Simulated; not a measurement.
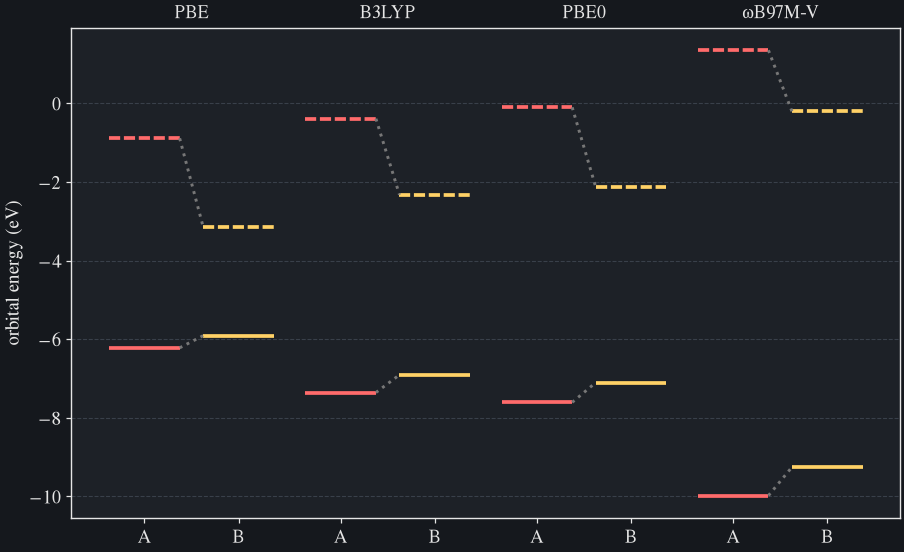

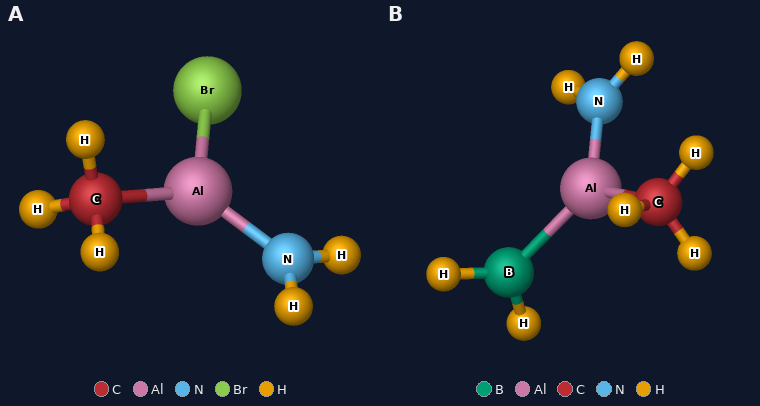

One change: A, CH₅AlBrN (SMILES [CH3][Al]([NH2])[Br]), becomes B, CH₇AlBN (SMILES [BH2][Al]([CH3])[NH2]). Br on Al is replaced by BH₂. HOMO (solid) and LUMO (dashed) computed in def2-TZVPP at PBE0-D4/def2-TZVP geometries, both minima by their frequencies, gas phase. Empty levels above zero depend strongly on the basis.

> What does the change do to HOMO and LUMO?

PBE: the HOMO rises by 0.31 eV, the LUMO falls by 2.26 eV, and the separation goes from 5.33 to 2.76 eV. B3LYP: the HOMO rises by 0.45 eV, the LUMO falls by 1.93 eV, and the separation goes from 6.97 to 4.58 eV. PBE0: the HOMO rises by 0.50 eV, the LUMO falls by 2.03 eV, and the separation goes from 7.51 to 4.97 eV. ωB97M-V: the HOMO rises by 0.73 eV, the LUMO falls by 1.56 eV, and the separation goes from 11.33 to 9.05 eV.

> Do the functionals agree on the effect?

They agree on the direction for both levels; the HOMO shift lies between 0.31 and 0.73 eV and the LUMO shift between −2.26 and −1.56 eV, while the separations themselves differ by up to 6.3 eV between functionals.
